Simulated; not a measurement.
The rutherfordium ion Rf⁺ in the configuration [Rn] 5f12 6d3 7s2 (high spin). Computed with the in-house radial solver: scalar-relativistic Kohn-Sham, PBE, spin-polarised, spherical densities, point nucleus.

```
Z 104
configuration [Rn] 5f12 6d3 7s2
relativity scalar-relativistic
functional pbe,pbe
spin polarised
nucleus point
c 137.035999084
```

The run was one of a batch (task.json lists them), launched with:
```bash
python run_ks.py task.json out
```

Wanted: the screened charge −r V(r) of the Kohn-Sham potential of spin up.

Close to the nucleus it reaches 104, near the nuclear charge 104. It falls through 52.5, midway between the nuclear and the ionic charge, at r = 0.14 bohr, and stands at 1.07 at the end of the plot (r = 9.3 bohr); the net charge is +1. The exact potential would level off one unit above the net charge.

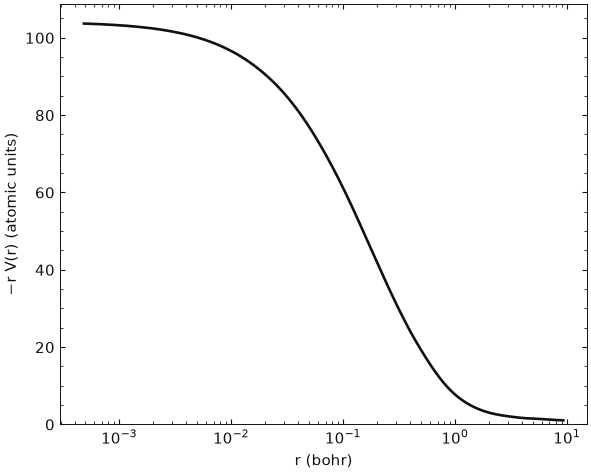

Time and hardware: the run behind this took 0.4 s of wall time on one thread of Arm Neoverse V2. The host was shared, so the time is rough.
